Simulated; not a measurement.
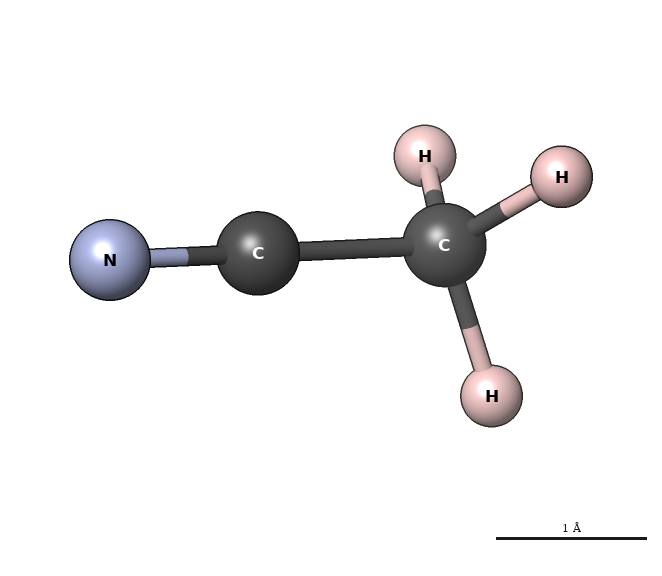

The picture shows a molecular structure as a ball-and-stick model.

Computed geometry: PBE0-D4/def2-TZVP optimisation. No frequency run is at hand to confirm it as a minimum.

What is the molecular formula?

C2H3N, 6 atoms: 2 carbon, 3 hydrogen and 1 nitrogen.

Give the symmetry (Schoenflies symbol).

C3v.

How many sets of symmetry-equivalent atoms are there?

4: 1 C, 1 C, 1 N, 3 H.

Count the bonded pairs by element.

3 C–H, 1 C–C, 1 C–N. Sticks follow a distance rule.

Timing: the PBE0-D4/def2-TZVP relaxation behind this (6 atoms in its input) took 3.6 s of wall time on 4 threads of Arm Neoverse V1. The host was shared, so the time is rough. The program was a development build.
